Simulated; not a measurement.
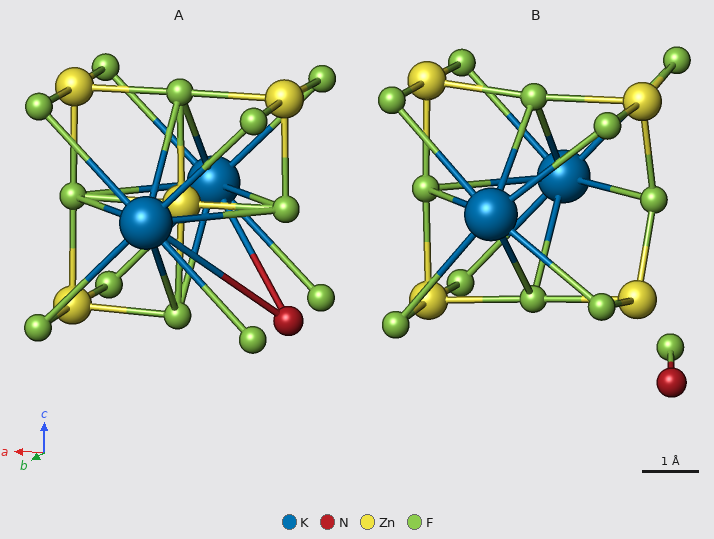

Two geometries of a defect cell of composition K₈NZn₈F₂₄ (cell charge +1), drawn at one scale. One is the start of a relaxation, the other its converged end. A ball-and-stick model of the atoms within 4.2 Å of the atom that moves most (axes of the cell of the calculation (origin shifted)), seen from a free direction.

These are results of DFT, PBEsol, PAW, plane waves, not measurements. (plane-wave cutoff 420 eV; k-point mesh 1 × 1 × 1; mesh shifted by (0.25, 0.25, 0.25); no spin polarisation; atoms relaxed in a fixed cell; force threshold 0.03 eV/Å; at most 80 steps)

### Which one is relaxed?

Structure B is the relaxed one. The atoms of the start lie slightly off their symmetric places, so part of the fall in energy undoes that. Over 20 geometry steps the energy falls by 10.092 eV per cell of the calculation. The largest force component goes from 7.1 to 0.0076 eV/Å. The atom that moves furthest is a Zn atom (2.54 Å roughly along [−1 0 −1]). Largest moves by element: Zn 2.54 Å, N 1.37 Å, F 0.91 Å, K 0.34 Å. The cell doesn't change. Near-neighbour distances that change, for instance: F–Zn 2.065 → 4.459 Å, F–Zn 2.043 → 4.106 Å, F–Zn 3.461 → 1.873 Å, K–Zn 2.010 → 3.595 Å. New bonds form, among them: F–Zn (3.46 → 1.87 Å). Bonds break, among them: F–Zn (2.04 → 4.11 Å), F–Zn (2.07 → 4.46 Å).

Limits of the set-up: the periodic images lie only 8.1 Å apart, so the values are limited by the cell's size; the cell is charged, on a uniform background, and energies carry no finite-size correction.

Timing: the PBEsol relaxation behind this (41 atoms in its input) took 89 s of wall time on 7 threads of Arm Neoverse V2. The command was `dft run in.yaml --threads 7 --pin off --max-ram 13300MiB --runs-dir r --events-out ev --progress --plain`. The host was shared with other jobs. The program was a development build.
